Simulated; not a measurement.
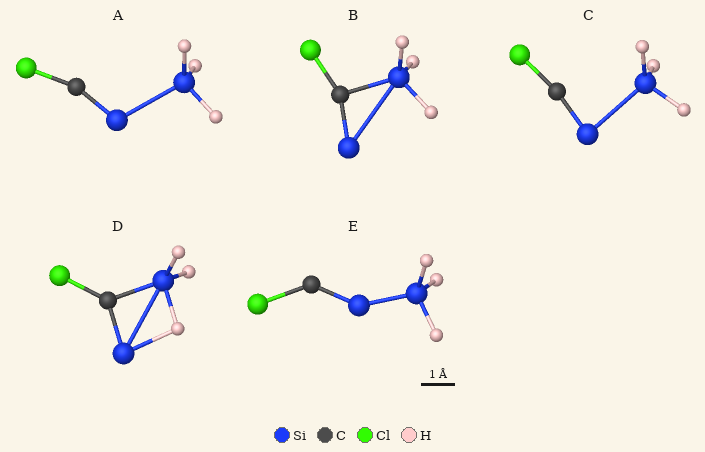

5 geometries from one relaxation of CH₃ClSi₂, in shuffled order. The picture is a ball-and-stick view, seen at a tilt.

It is one of the separated reactants of a reaction.

Level of theory: RKS PBE-D4/def2-SVP. (force threshold 0.03 eV/Å; at most 250 steps)

Question: Order the frames from highest to lowest energy.

Answer: E, A, C, B, D. They are steps 0, 6, 11, 16, 27, at +4.169 eV, +1.077 eV, +0.882 eV, +0.226 eV relative to the last. A Si atom moves most after the best rigid fit: 1.53 Å. By element the largest moves are Si 1.53 Å, Cl 1.45 Å, C 1.12 Å, H 0.78 Å. Near-neighbour distances that change, for instance: Cl–Si 4.964 → 3.247 Å, C–Si 3.310 → 1.823 Å, H–Si 2.630 → 1.843 Å, Si–Si 1.828 → 2.599 Å. New bonds form: C–Si (3.31 → 1.82 Å). Bond angles that change, for instance: Si–Si–C 144.0° → 44.5°, Si–Si–H 104.3° → 44.7°, Si–Si–H 113.3° → 122.7°. The energy falls by 4.169 eV in 26 accepted moves (27 points after the start). The largest force component goes from 13 to 0.005 eV/Å. The line search rejected the trial step at point 23 of the run. Cost: 30 s on 2 threads of Intel Xeon 6975P-C, with other jobs on the host.
